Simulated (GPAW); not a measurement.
**VI3 monolayer: simulated STM images**

What would a tunnelling microscope show on VI3 monolayer?

Program: GPAW 26.7.0. Level of theory: GPAW, PAW setups; layer in a repeated cell with vacuum, relaxation of atoms and in-plane cell, in the first sound run; inputs show where later runs differ. Results are calculated unless marked as measured.

## Step 1: The structure

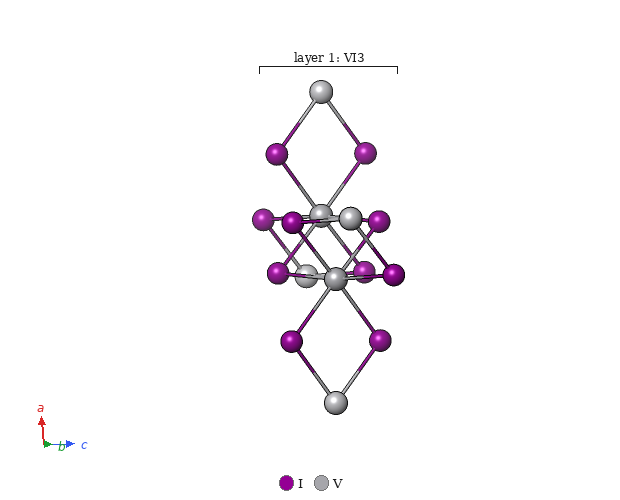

The cell as given, from the side, with the c axis across the page (iodine purple, vanadium grey). Some periodic images of atoms are drawn too.

The cell holds 8 atoms: 6 I and 2 V. Its edges and angles: a = 7.232 Å, b = 7.232 Å, c = 19.298 Å, α = 90.0°, β = 90.0°, γ = 120.0°. Vacuum lies along c.

## Step 2: Relaxing the atoms

The atoms are relaxed first, since the surface dipole, and with it the work function, follows the positions of the outer layers.

File run.py:

```python
import json
import numpy as np
from ase import Atoms
from ase.filters import FrechetCellFilter
from ase.optimize import BFGS
from gpaw import GPAW, PW

slab = Atoms(
    ['I', 'I', 'I', 'V', 'V', 'I', 'I', 'I'],
    positions=[
        [4.62864, 0.00000, 8.00000],
        [-2.31432, 4.00852, 8.00000],
        [1.30181, 2.25479, 8.00000],
        [-0.00000, 4.17554, 9.64895],
        [3.61613, 2.08777, 9.64895],
        [2.60361, 0.00000, 11.29791],
        [-1.30181, 2.25479, 11.29791],
        [2.31432, 4.00852, 11.29791]],
    cell=[[7.23225, 0.0, 0.0], [-3.61612, 6.26331, 0.0], [0.0, 0.0, 19.2979]],
    pbc=[True, True, True],
    magmoms=[0.0, 0.0, 0.0, 1.0, 1.0, 0.0, 0.0, 0.0])

slab.calc = GPAW(mode=PW(600), xc='PBE', kpts={'size': (6, 6, 1), 'gamma': True},
                 occupations={'name': 'fermi-dirac', 'width': 0.05}, nbands='160%',
                 convergence={'density': 1e-05}, maxiter=200,
                 symmetry={'tolerance': 1e-3}, txt='slab.txt')
result = {}
# The in-plane cell is free; stress needs a cell that repeats along all three vectors
path = []
opt = BFGS(FrechetCellFilter(slab, mask=[1, 1, 0, 0, 0, 1]), maxstep=0.2)
opt.attach(lambda: path.append((slab.get_potential_energy(), slab.positions.tolist(), slab.get_forces().tolist())))
result['relaxed'] = bool(opt.run(fmax=0.02, steps=45))
result['path'] = path
result['cell'] = slab.cell.tolist()
print('in-plane lattice', slab.cell.cellpar().round(4)[[0, 1, 5]])
energy = slab.get_potential_energy()
fermi = slab.calc.get_fermi_level()
v = slab.calc.get_electrostatic_potential().mean((0, 1)) - fermi
n = slab.calc.get_pseudo_density().mean((0, 1))
L = slab.cell[2, 2]
z = np.arange(len(v)) * L / len(v)
low, high = slab.positions[:, 2].min(), slab.positions[:, 2].max()
below, above = np.interp([low - 5.8, high + 5.8], z, v)
slopes = [np.interp(x, z, np.gradient(v, z)) for x in (low - 5.8, high + 5.8)]
eps = np.array([[slab.calc.get_eigenvalues(k, s) for k in range(len(slab.calc.get_ibz_k_points()))]
                for s in range(slab.calc.get_number_of_spins())]) - fermi
top, bottom = eps[eps < 0].max(), eps[eps > 0].min()
dipole = slab.get_dipole_moment()[2]
print(f'energy {energy:.4f} eV, Fermi level {fermi:.4f} eV, dipole {dipole:.5f} e A')
print(f'potential 5.8 A off the faces, from the Fermi level: lower {below:.4f} eV, upper {above:.4f} eV')
print(f'slope of the potential there: lower {slopes[0]:.5f}, upper {slopes[1]:.5f} eV/A')
print(f'nearest levels on the mesh: {top:.4f} and {bottom:.4f} eV')
print('magnetic moment', round(slab.get_magnetic_moment(), 3))
result.update(energy=energy, fermi=fermi, dipole=dipole, below=below, above=above, slopes=slopes, edges=[top, bottom],
              z=z.tolist(), v=v.tolist(), n=n.tolist(), positions=slab.positions.tolist(),
              forces=slab.get_forces(apply_constraint=False).tolist(), moments=slab.get_magnetic_moments().tolist())
json.dump(result, open('result.json', 'w'))
```

Launch:

```console
> OMP_NUM_THREADS=1 OPENBLAS_NUM_THREADS=1 python run.py
```

Output:

```text
Step          Energy          fmax
BFGS:    0      -29.829652        0.573423
BFGS:    1      -29.864814        0.526423
BFGS:    2      -30.032693        0.134471
BFGS:    3      -30.038110        0.053418
BFGS:    4      -30.038468        0.051494
BFGS:    5      -30.039612        0.055031
BFGS:    6      -30.041099        0.052412
BFGS:    7      -30.042520        0.032013
BFGS:    8      -30.043000        0.019688
in-plane lattice [  7.1343   7.1343 120.    ]
energy -30.0111 eV, Fermi level -2.3471 eV, dipole 0.00082 e A
potential 5.8 A off the faces, from the Fermi level: lower 5.3226 eV, upper 5.3223 eV
slope of the potential there: lower 0.00002, upper 0.00011 eV/A
nearest levels on the mesh: -0.0323 and 0.0267 eV
magnetic moment 4.0
```

Elapsed: 1.7 h, on 1 thread of Arm Neoverse V1, shared host; peak memory 1.6 GiB.

Numbers from this step:

```
dipole along the normal                    : 8.17e-4 e·Å
levels nearest the Fermi level on the mesh : -0.03233, 0.02667 eV from the Fermi level
site moments                               : -0.05857, -0.05857, -0.05857, 1.938, 1.938, -0.05857, -0.05857, -0.05857 μB
sum of the site moments                    : 3.524 μB
```

Electrostatic potential energy of an electron (without an applied field's), less the Fermi level, planar mean against z:

```tsv
z (Å)	electrostatic potential energy of an electron (without an applied field's), less the Fermi level, planar mean (eV)
0	5.32
1	5.32
2	5.32
3	5.32
4	5.32
5	5.32
6	5.20
7	2.95
8	-14.2
9	-1.21
10	-1.96
11	-11.8
12	-0.138
13	5.02
14	5.31
15	5.32
16	5.32
17	5.32
18	5.32
19	5.32
```

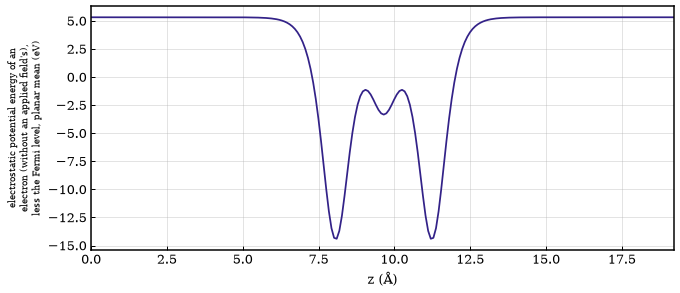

Electrostatic potential energy of an electron (without an applied field's), less the Fermi level, planar mean against z.

The pseudo valence density, planar mean oscillates, so the rows of the table below give means over windows of 1.03 Å about each position, cut where the curve ends. Its maxima inside the range that stand out by 2 % of the span (Å: e/Å³): 7.6: 0.261, 8.6: 0.296, 9.6: 0.720, 10.7: 0.296, 11.7: 0.261. Its minima: 8.1: 0.132, 9.0: 0.249, 10.3: 0.249, 11.2: 0.132.

The pseudo valence density, planar mean by z; means over each step:

```tsv
z (Å)	pseudo valence density, planar mean (e/Å³)
3.60	7.7e-6
4.63	1.6e-4
5.66	0.00329
6.69	0.0619
7.72	0.198
8.75	0.275
9.78	0.502
10.81	0.234
11.84	0.191
12.87	0.0303
13.90	0.00149
14.93	7.2e-5
```

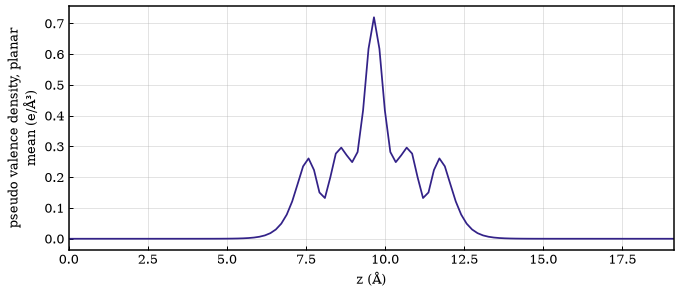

Pseudo valence density, planar mean against z.

Site moment by atom:

```tsv
atom	site moment (μB)
I1	-0.06
I2	-0.06
I3	-0.06
V4	1.94
V5	1.94
I6	-0.06
I7	-0.06
I8	-0.06
```

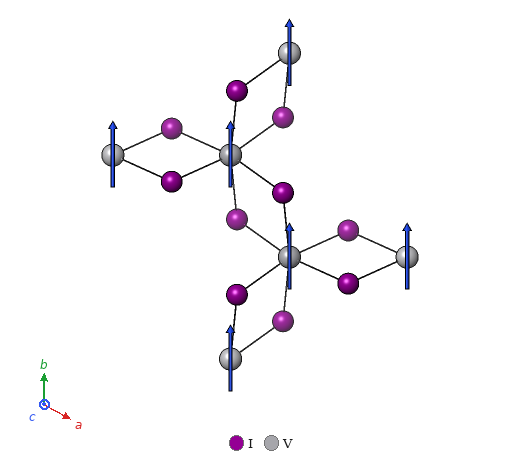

Site moment as arrows, the longest 1.94 μB. Up and down stand for the sign. Arrows give size and sign along the axis of quantisation, drawn up and down the page. Some periodic images of atoms are drawn too.

The relaxation lowered the energy of the cell by 0.225 eV (energies extrapolated to zero smearing; the optimiser's log prints free energies). The largest force left on a free atom is 0.0086 eV/Å.

## Step 3: The slab's potential

The work function is the vacuum plateau of the electrostatic potential less the Fermi level; a dipole layer lets the two faces have plateaus of their own.

This step: GPAW, PAW setups; slab in vacuum (GPAW 26.7.0).

The cell differs from the one that the last finished run ended in (c 19.298 → 19.184 Å).

File run.py:

```python
import json
import numpy as np
from ase import Atoms
from ase.dft.stm import STM
from gpaw import GPAW, PW

slab = Atoms(
    ['I', 'I', 'I', 'V', 'V', 'I', 'I', 'I'],
    positions=[
        [4.49674, 0.00000, 8.00000],
        [-2.24837, 3.89429, 8.00000],
        [1.31880, 2.28421, 8.00000],
        [0.00000, 4.11901, 9.59201],
        [3.56717, 2.05950, 9.59201],
        [2.63759, 0.00000, 11.18403],
        [-1.31880, 2.28421, 11.18403],
        [2.24837, 3.89429, 11.18403]],
    cell=[[7.13433, 0.0, 0.0], [-3.56716, 6.17851, 0.0], [0.0, 0.0, 19.184]],
    pbc=[True, True, False],
    magmoms=[0.0, 0.0, 0.0, 1.0, 1.0, 0.0, 0.0, 0.0])

slab.calc = GPAW(mode=PW(400), xc='PBE', kpts={'size': (6, 6, 1), 'gamma': True},
                 occupations={'name': 'fermi-dirac', 'width': 0.05}, nbands='160%',
                 convergence={'density': 1e-05}, maxiter=200,
                 poissonsolver={'dipolelayer': 'xy'},
                 symmetry={'tolerance': 1e-3}, txt='slab.txt')
result = {}
energy = slab.get_potential_energy()
fermi = slab.calc.get_fermi_level()
v = slab.calc.get_electrostatic_potential().mean((0, 1)) - fermi
n = slab.calc.get_pseudo_density().mean((0, 1))
L = slab.cell[2, 2]
z = np.arange(len(v)) * L / len(v)
low, high = slab.positions[:, 2].min(), slab.positions[:, 2].max()
below, above = np.interp([low - 5.8, high + 5.8], z, v)
slopes = [np.interp(x, z, np.gradient(v, z)) for x in (low - 5.8, high + 5.8)]
eps = np.array([[slab.calc.get_eigenvalues(k, s) for k in range(len(slab.calc.get_ibz_k_points()))]
                for s in range(slab.calc.get_number_of_spins())]) - fermi
top, bottom = eps[eps < 0].max(), eps[eps > 0].min()
dipole = slab.get_dipole_moment()[2]
print(f'energy {energy:.4f} eV, Fermi level {fermi:.4f} eV, dipole {dipole:.5f} e A')
print(f'potential 5.8 A off the faces, from the Fermi level: lower {below:.4f} eV, upper {above:.4f} eV')
print(f'slope of the potential there: lower {slopes[0]:.5f}, upper {slopes[1]:.5f} eV/A')
print(f'nearest levels on the mesh: {top:.4f} and {bottom:.4f} eV')
print('magnetic moment', round(slab.get_magnetic_moment(), 3))
result.update(energy=energy, fermi=fermi, dipole=dipole, below=below, above=above, slopes=slopes, edges=[top, bottom],
              z=z.tolist(), v=v.tolist(), n=n.tolist(), positions=slab.positions.tolist(),
              forces=slab.get_forces(apply_constraint=False).tolist(), moments=slab.get_magnetic_moments().tolist())

# Images need the states of the whole zone, up to time reversal
slab.calc = slab.calc.fixed_density(symmetry={'point_group': False}, txt='states.txt', nbands='220%',
                                    convergence={'bands': 'CBM+0.8'})
stm = STM(slab)
result['stm'] = []
for bias in [-0.5, 0.5]:
    height = high + 3.0
    current = stm.get_averaged_current(bias, height)
    x, y, h = stm.scan(bias, current)
    i, f = divmod(height / L * stm.ldos.shape[2], 1)
    I = abs((1 - f) * stm.ldos[:, :, int(i)] + f * stm.ldos[:, :, int(i) + 1])
    print(f'bias {bias} V: mean current at 3.0 A {current:.4e}, corrugation {np.ptp(h):.4f} A')
    result['stm'].append(dict(bias=bias, current=current, h=(h - high).tolist(), I=I.tolist()))
json.dump(result, open('result.json', 'w'))
```

Output:

```text
energy -29.9691 eV, Fermi level -2.3279 eV, dipole 0.00149 e A
potential 5.8 A off the faces, from the Fermi level: lower 5.3229 eV, upper 5.3189 eV
slope of the potential there: lower -0.00004, upper 0.00004 eV/A
nearest levels on the mesh: -0.0319 and 0.0265 eV
magnetic moment 4.0
bias -0.5 V: mean current at 3.0 A 3.1100e-05, corrugation 1.7205 A
bias 0.5 V: mean current at 3.0 A 1.4480e-05, corrugation 0.7452 A
```

The job ended after 30 min (1 thread; peak memory 1.6 GiB).

Numbers from this step:

```
dipole along the normal                    : 0.001494 e·Å
levels nearest the Fermi level on the mesh : -0.03194, 0.02648 eV from the Fermi level
upper work function                        : 5.319 eV
lower work function                        : 5.323 eV
site moments                               : -0.05856, -0.05856, -0.05856, 1.936, 1.936, -0.05856, -0.05856, -0.05856 μB
corrugation -0.5                           : 1.721 Å
corrugation 0.5                            : 0.7452 Å
sum of the site moments                    : 3.520 μB
```

Electrostatic potential energy of an electron (without an applied field's), less the Fermi level, planar mean against z:

```tsv
z (Å)	electrostatic potential energy of an electron (without an applied field's), less the Fermi level, planar mean (eV)
0	5.32
1	5.32
2	5.32
3	5.32
4	5.32
5	5.31
6	5.17
7	2.52
8	-14.4
9	-1.18
10	-1.67
11	-12.8
12	0.623
13	5.07
14	5.31
15	5.32
16	5.32
17	5.32
18	5.32
19	5.32
```

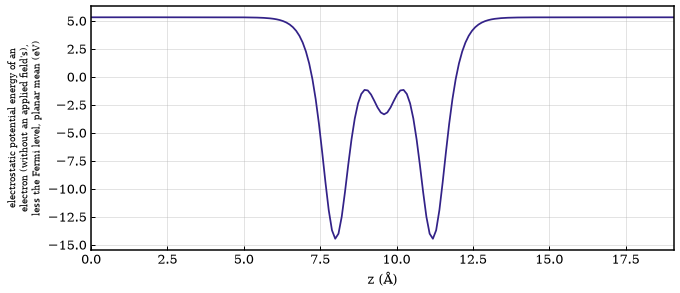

Electrostatic potential energy of an electron (without an applied field's), less the Fermi level, planar mean against z.

The pseudo valence density, planar mean oscillates, so the rows of the table below give means over windows of 1.07 Å about each position, cut where the curve ends. Its maxima inside the range that stand out by 2 % of the span (Å: e/Å³): 7.5: 0.258, 8.5: 0.297, 9.6: 0.720, 10.7: 0.297, 11.7: 0.258. Its minima: 7.9: 0.145, 9.0: 0.250, 10.2: 0.250, 11.3: 0.145.

The pseudo valence density, planar mean by z; means over each step:

```tsv
z (Å)	pseudo valence density, planar mean (e/Å³)
3.74	1.4e-5
4.81	3.3e-4
5.88	0.00785
6.95	0.123
8.02	0.212
9.09	0.400
10.16	0.374
11.23	0.209
12.30	0.108
13.37	0.00632
14.44	2.7e-4
15.51	1.2e-5
```

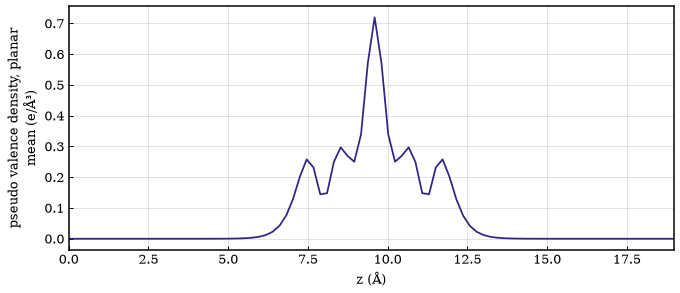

Pseudo valence density, planar mean against z.

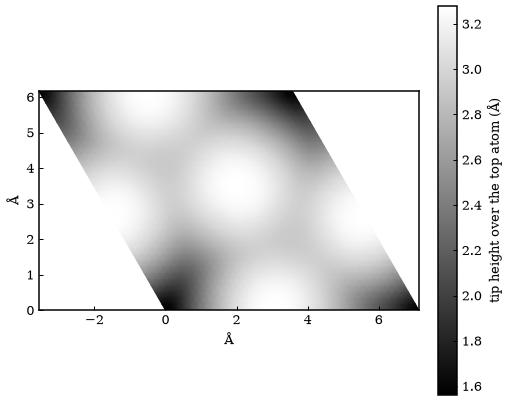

Tip height over the top atom over a1 and a2. Sample bias -0.5 V, constant current at the mean current 3.0 Å over the top atom. The cell is repeated, with its origin at the lower left corner.

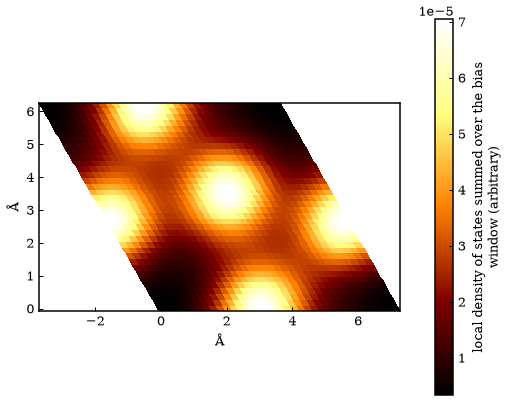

Local density of states summed over the bias window over a1 and a2. Sample bias -0.5 V, constant height 3.0 Å over the top atom. The cell is repeated, with its origin at the lower left corner.

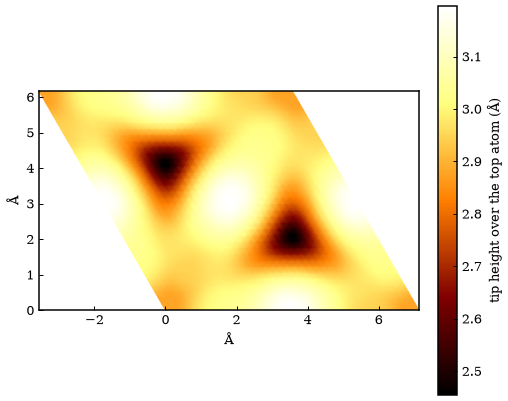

Tip height over the top atom over a1 and a2. Sample bias 0.5 V, constant current at the mean current 3.0 Å over the top atom. The cell is repeated, with its origin at the lower left corner.

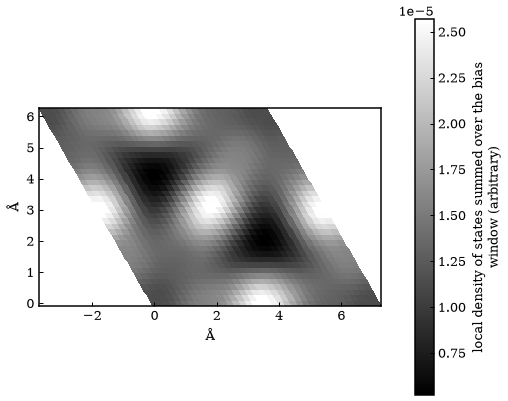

Local density of states summed over the bias window over a1 and a2. Sample bias 0.5 V, constant height 3.0 Å over the top atom. The cell is repeated, with its origin at the lower left corner.

The potential is flat to 4.2e-5 eV/Å where it is read, so the vacuum is wide enough.

## Step 4: What came out

```json
{"work function, both faces": "5.32 eV", "dipole along the normal": "0.0015 e Å, near the numerical noise", "corrugation at -0.5 V": "1.72 Å", "corrugation at 0.5 V": "0.745 Å"}
```

What this shows: The corrugation at constant current is largest at -0.5 V, where the tip height varies by 1.7 Å over the cell. Negative sample bias images filled states, positive bias empty ones. The images are of Tersoff-Hamann type: an s-wave tip, no tip-sample forces, heights closer than in a microscope. The small printed dipole stands for a step of -6.1 meV from the lower to the upper face, and the probes find -4.0 meV; values this small are near the numerical noise of both. One magnetic start was tried; another order may lie lower. The layer's cell and atoms come from the relaxation; spin-orbit coupling and temperature are left out.

[Logs are printed without paths, hosts, clocks, repeated set-up lines and the standing remarks that a program may print on its own settings, such as how far it seeks lower states.]

[Hosts, paths, dates, database ids (printed as entryN), source tags and the programs' standing remarks are cut or masked in the printed files.]
